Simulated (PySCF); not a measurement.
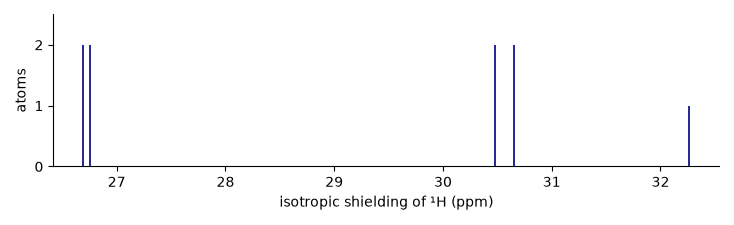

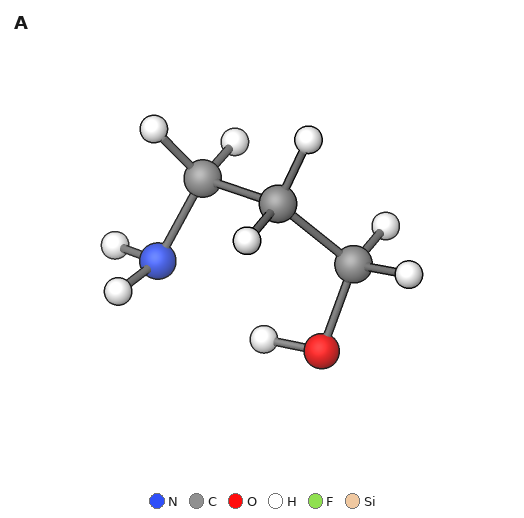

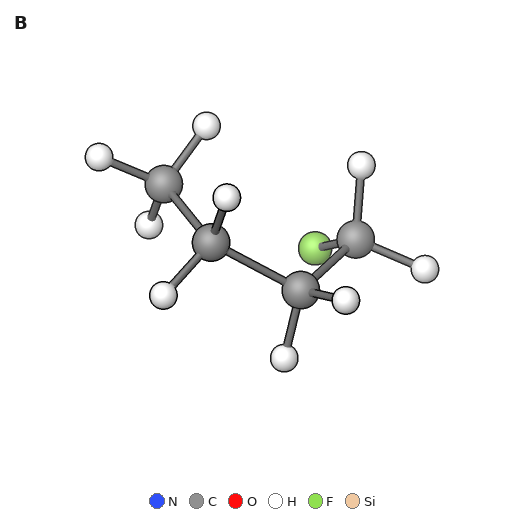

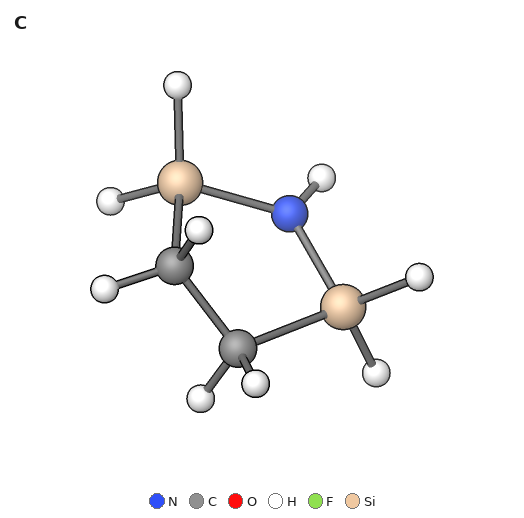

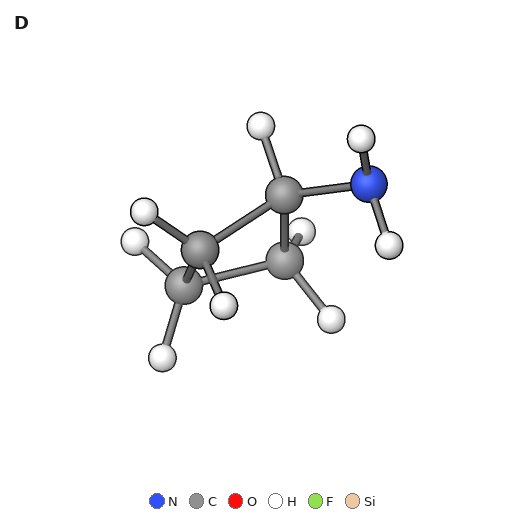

The sticks are computed shieldings of one of the molecules, for one fixed geometry (GFN2-xTB) with near-equal lines merged to their mean. Low shielding means a high chemical shift. Method: GIAO PBE0/pcSseg-1 NMR shielding, non-relativistic, gas phase (PySCF 2.14.0).

> Which molecule gives this pattern?

C, `C1C[SiH2]N[SiH2]1`. Its 9 H atoms give lines at 26.69 (2 atoms), 26.75 (2 atoms), 30.47 (2 atoms), 30.65 (2 atoms), 32.26 ppm.

The geometry is semi-empirical. Around Si such bond lengths and angles can be off by a tenth of an ångström or more and by several degrees, and values that hang on the shape move with them.

Run times: 4 timed runs behind this (PBE0/pcSseg-1 NMR shielding; inputs of 14 atoms) needed 7.6 to 16 s of wall time each, on one thread (processor not recorded).
